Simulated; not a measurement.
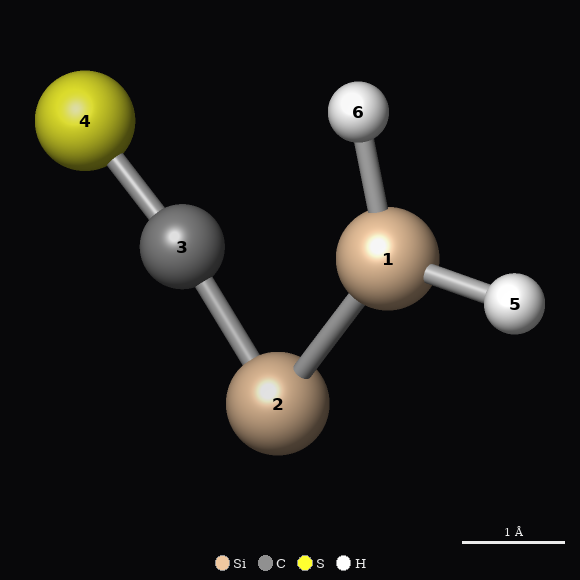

Computed geometry: PBE-D4/def2-SVP optimisation. No frequency run is at hand to confirm it as a minimum.

What are the angles Si2–Si1–H5, Si2–Si1–H6, H5–Si1–H6, Si1–Si2–C3, Si2–C3–S4?

```tsv
angle	degrees
Si2–Si1–H5	120.3
Si2–Si1–H6	130.8
H5–Si1–H6	108.8
Si1–Si2–C3	74.8
Si2–C3–S4	171.8
```

The run behind this (6 atoms in its input) took 20 s of wall time on 2 threads of Arm Neoverse N1. The host was shared, so the time is rough. The program was a development build.
